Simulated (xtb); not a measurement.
# Geometry relaxation, with input and output: SnHOF (part 1 of 2)

- system: SnHOF, SMILES [OH][Sn][F]
- method: GFN0-xTB (xtb 6.7.1 later snapshot)

The geometry comes from this level: GFN2-xTB.

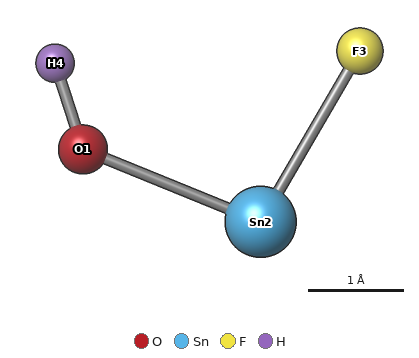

**Figure 1.** The input geometry (ball-and-stick view, seen on its broad side; atoms are numbered from 1 in the order of the input). Sticks mark near contacts. Bond lengths as drawn: F–Sn 2.08 Å, H–O 0.96 Å and O–Sn 2.02 Å.

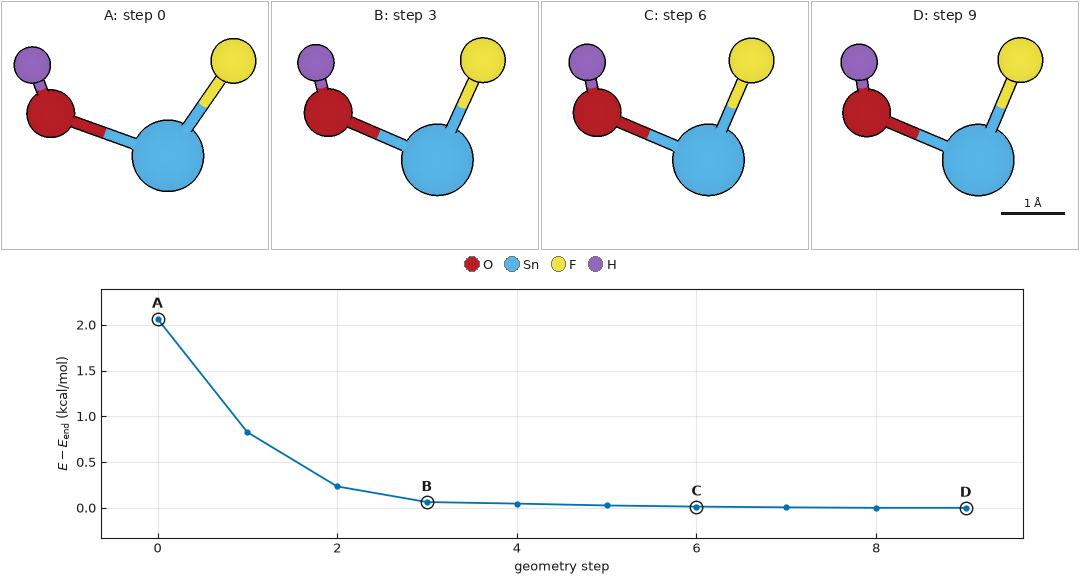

**Figure 2.** Frames of the relaxation (ball-and-stick view, seen at a tilt) above the curves, on which the letters mark them (steps are counted from 0).

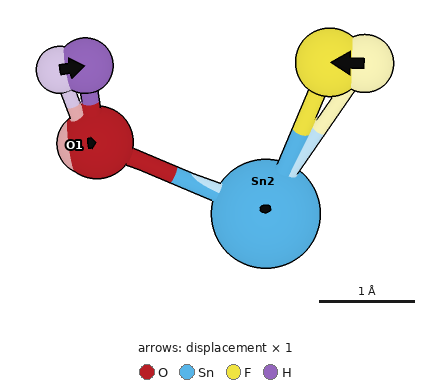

**Figure 3.** Start (faint) and end (solid) with the displacements as black arrows, at true length (ball-and-stick view, seen at a tilt). The two geometries are laid on each other by the best rigid fit. The energy falls by 2.07 kcal/mol in 9 geometry steps. The largest move after the best rigid fit is that of F3, 0.37 Å. By element the largest moves are F 0.37 Å, H 0.27 Å, O 0.10 Å, Sn 0.08 Å. Among the contacts that change: Sn2–F3 2.083 → 2.006 Å, O1–Sn2 2.020 → 1.977 Å. Among the angles that change: O1–Sn2–F3 97.9° → 83.8°, Sn2–O1–H4 130.1° → 123.0°. (Atoms are counted from 1 in the order of the input.)

These pictures come from the run below.

Input file (start.xyz):
```
4
start
O     -0.97876     0.32857    -0.53128
Sn    -0.08813    -1.23436     0.38751
F      1.72110    -0.30685     0.84104
H     -0.65422     1.21264    -0.69726
```

Run as:
```bash
xtb start.xyz --gfn0 -o tight > out.txt 2> xtb.err
```

Output:
```
* xtb version 6.7.1
   ID    Z sym.   atoms
    1    8 O      1
    2   50 Sn     2
    3    9 F      3
    4    1 H      4

           -------------------------------------------------
          |                Calculation Setup                |
           -------------------------------------------------

          program call               : xtb start.xyz --gfn0 -o tight
          coordinate file            : start.xyz
          omp threads                :                     1

########################################################################
[WARNING] Please study the warnings concerning your input carefully
-1- prog_main_parseArguments: The use of '--gfn0' is discouraged, please use '--gfn 0' next time
########################################################################

           -------------------------------------------------
          |                 G F N 0 - x T B                 |
           -------------------------------------------------

      * Hamiltonian:
        H0-scaling (s, p, d)           2.000000    2.486800    2.270000
        zeta-weighting                 1.000000
      * Dispersion:
        s8                             2.850000
        a1                             0.800000
        a2                             4.600000
        s9                             0.000000
      * Repulsion:
        kExp                           1.500000
        rExp                           1.000000
      * Coulomb:
        alpha                          0.000000
        third order                    atomic
        anisotropic                    false
      * Polar bond correction:
        rad-shift                      0.053700
        strength                      -0.012900
        en-exp                         3.484700
        en-scale                       0.509700

          ...................................................
          :                      SETUP                      :
          :.................................................:
          :  # basis functions                  20          :
          :  # atomic orbitals                  19          :
          :  # shells                            9          :
          :  # electrons                        18          :
          :  electronic temp.          300.0000000     K    :
          :  accuracy                    1.0000000          :
          :  -> integral cutoff          0.2500000E+02      :
          :  -> integral neglect         0.1000000E-07      :
          ...................................................
  Checking positiv definite overlap ...  done.

         #    Occupation            Energy/Eh            Energy/eV
      -------------------------------------------------------------
         1        2.0000           -0.8518108             -23.1790
       ...           ...                  ...                  ...
         3        2.0000           -0.6686566             -18.1951
         4        2.0000           -0.5148476             -14.0097
         5        2.0000           -0.4489876             -12.2176
         6        2.0000           -0.4478564             -12.1868
         7        2.0000           -0.4421312             -12.0310
         8        2.0000           -0.4383444             -11.9280
         9        2.0000           -0.4322059             -11.7609 (HOMO)
        10                         -0.2922761              -7.9532 (LUMO)
        11                         -0.2049691              -5.5775
        12                         -0.2016507              -5.4872
        13                         -0.1411237              -3.8402
        14                         -0.0699971              -1.9047
       ...                                ...                  ...
        19                          0.4429027              12.0520
      -------------------------------------------------------------
                  HL-Gap            0.1399297 Eh            3.8077 eV
             Fermi-level            0.0000000 Eh            0.0000 eV

 EHT (total)                   0 d,  0 h,  0 min,  0.001 sec
 EHT setup                      ...        0 min,  0.000 sec (  3.596%)
 Coordination number            ...        0 min,  0.000 sec (  1.606%)
 EEQ model density              ...        0 min,  0.000 sec (  1.865%)
 D4 Dispersion                  ...        0 min,  0.000 sec (  9.894%)
 Integral evaluation            ...        0 min,  0.000 sec ( 17.787%)
 Cholesky factorization         ...        0 min,  0.000 sec (  3.199%)
 Zeroth order Hamiltonian       ...        0 min,  0.000 sec ( 20.989%)
 Gradient calculation           ...        0 min,  0.000 sec ( 27.050%)

         :::::::::::::::::::::::::::::::::::::::::::::::::::::
         ::                     SUMMARY                     ::
         :::::::::::::::::::::::::::::::::::::::::::::::::::::
         :: total energy             -10.029779729086 Eh    ::
         :: gradient norm              0.010502015305 Eh/a0 ::
         :: HOMO-LUMO gap              3.807682201878 eV    ::
         ::.................................................::
         :: H0 energy                 -9.957404676067 Eh    ::
         :: repulsion energy           0.021395861010 Eh    ::
         :: electrostat energy        -0.093216847060 Eh    ::
         :: -> Gsolv                   0.000000000000 Eh    ::
         ::    -> Gsasa                0.000000000000 Eh    ::
         ::    -> Gshift               0.000000000000 Eh    ::
         :: dispersion energy         -0.000554066969 Eh    ::
         :: short-range corr.         -0.000000000000 Eh    ::
         :: add. restraining           0.000000000000 Eh    ::
         :: total charge               0.000000000000 e     ::
         :::::::::::::::::::::::::::::::::::::::::::::::::::::

      -----------------------------------------------------------
     |                   =====================                   |
     |                        A N C O P T                        |
     |                   =====================                   |
     |               Approximate Normal Coordinate               |
     |                Rational Function Optimizer                |
      -----------------------------------------------------------

          ...................................................
          :                      SETUP                      :
          :.................................................:
          :   optimization level             tight          :
          :   max. optcycles                   200          :
          :   ANC micro-cycles                  20          :
          :   degrees of freedom                 6          :
          :.................................................:
          :   RF solver                   davidson          :
          :   write xtbopt.log                true          :
          :   linear?                        false          :
          :   energy convergence         0.1000000E-05 Eh   :
          :   grad. convergence          0.8000000E-03 Eh/α :
          :   maximum RF displ.          1.0000000          :
          :   Hlow (freq-cutoff)         0.1000000E-01      :
          :   Hmax (freq-cutoff)         5.0000000          :
          :   S6 in model hess.         20.0000000          :
          ...................................................

generating ANC from exact Hessian ...
Using Lindh-Hessian (1995)
 Shifting diagonal of input Hessian by    6.8704100632549642E-003
 Lowest  eigenvalues of input Hessian
    0.000000    0.000000    0.000000    0.000000    0.000000    0.000000
    0.010000    0.010057    0.067496    0.264241    0.331710    1.311419
 Highest eigenvalues
    0.010000    0.010057    0.067496    0.264241    0.331710    1.311419

........................................................................
.............................. CYCLE    1 ..............................
........................................................................
     Diagonalization            ...        0 min,  0.000 sec
 * total energy  :   -10.0297797 Eh     change        0.0000000E+00 Eh
   gradient norm :     0.0105020 Eh/α   predicted     0.0000000E+00 (   0.00%)
   displ. norm   :     0.4580161 α      lambda       -0.3037715E-02
   maximum displ.:     0.4557706 α      in ANC's #2, #3, #4, ...

........................................................................
.............................. CYCLE    2 ..............................
........................................................................
     Diagonalization            ...        0 min,  0.000 sec
 * total energy  :   -10.0317540 Eh     change       -0.1974290E-02 Eh
   gradient norm :     0.0139350 Eh/α   predicted    -0.1837483E-02 (  -6.93%)
   displ. norm   :     0.2631021 α      lambda       -0.1358062E-02
   maximum displ.:     0.2498424 α      in ANC's #2, #4, #3, ...

........................................................................
.............................. CYCLE    3 ..............................
........................................................................
     Diagonalization            ...        0 min,  0.000 sec
 * total energy  :   -10.0326988 Eh     change       -0.9447676E-03 Eh
   gradient norm :     0.0086353 Eh/α   predicted    -0.7260351E-03 ( -23.15%)
   displ. norm   :     0.1076391 α      lambda       -0.5938046E-03
   maximum displ.:     0.0722121 α      in ANC's #2, #4, #3, ...

........................................................................
.............................. CYCLE    4 ..............................
........................................................................
     Diagonalization            ...        0 min,  0.000 sec
 * total energy  :   -10.0329708 Eh     change       -0.2719744E-03 Eh
   gradient norm :     0.0039971 Eh/α   predicted    -0.3003413E-03 (  10.43%)
   displ. norm   :     0.0132158 α      lambda       -0.3476369E-04
   maximum displ.:     0.0088886 α      in ANC's #5, #2, #3, ...

........................................................................
.............................. CYCLE    5 ..............................
........................................................................
     Diagonalization            ...        0 min,  0.000 sec
 * total energy  :   -10.0329976 Eh     change       -0.2679413E-04 Eh
   gradient norm :     0.0024117 Eh/α   predicted    -0.1738485E-04 ( -35.12%)
   displ. norm   :     0.0249522 α      lambda       -0.4793479E-04
   maximum displ.:     0.0199560 α      in ANC's #5, #2, #4, ...
```

The xtb run behind this (4 atoms in its input) needed 0.02 s of wall time on one thread of Arm Neoverse V2. The host was shared with other jobs, which can slow a run.
